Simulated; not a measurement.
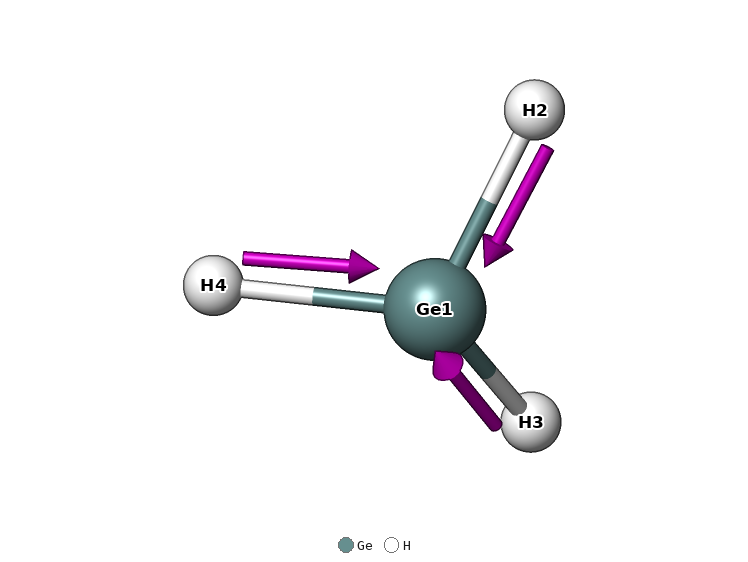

The arrows show one normal mode. The species is neutral and a spin doublet. Harmonic vibrations computed with UKS PBE0-D4/def2-TZVP at a stationary point of the same level.

Describe the motion.

Answer. Mostly in-phase stretching of 3 Ge–H bonds.

Estimate its harmonic wavenumber.

Answer. 2111 cm⁻¹; it is mode 4 of 6 counted from the lowest.

Timing: the PBE0-D4/def2-TZVP vibrational analysis behind this (4 atoms in its input) needed 27 s on 8 threads of Intel Xeon at 2.5 GHz. The host was shared, and the program was a development build.
